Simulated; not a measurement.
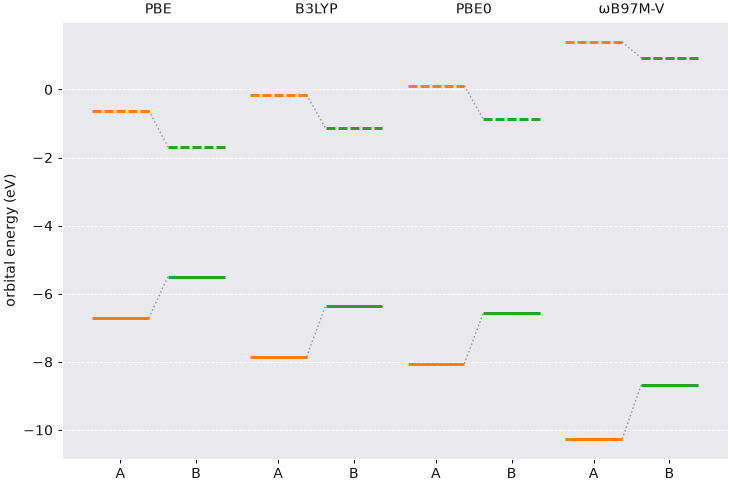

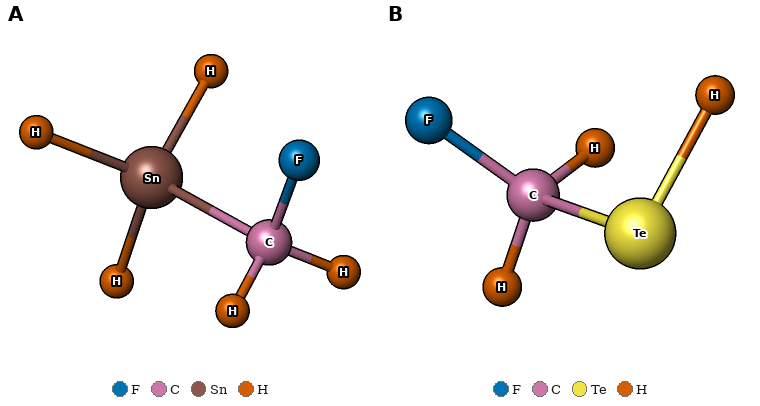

One change: A, CH₅FSn (SMILES F[CH2][SnH3]), becomes B, CH₃FTe (SMILES FC[TeH]). SnH₃ on C is replaced by TeH. HOMO (solid) and LUMO (dashed) computed in def2-TZVPP at PBE0-D4/def2-TZVP geometries, both minima by their frequencies, gas phase. Empty levels above zero depend strongly on the basis.

**What does the change do to HOMO and LUMO?**

PBE: the HOMO rises by 1.21 eV, the LUMO falls by 1.06 eV, and the separation goes from 6.09 to 3.82 eV. B3LYP: the HOMO rises by 1.50 eV, the LUMO falls by 0.97 eV, and the separation goes from 7.68 to 5.21 eV. PBE0: the HOMO rises by 1.49 eV, the LUMO falls by 0.98 eV, and the separation goes from 8.16 to 5.68 eV. ωB97M-V: the HOMO rises by 1.58 eV, the LUMO falls by 0.47 eV, and the separation goes from 11.66 to 9.61 eV.

**Do the functionals agree on the effect?**

They agree on the direction for both levels; the HOMO shift lies between 1.21 and 1.58 eV and the LUMO shift between −1.06 and −0.47 eV, while the separations themselves differ by up to 5.8 eV between functionals.

Caveats: core potentials past krypton; spin-orbit coupling is left out, and with Sn and Te it can shift these values.
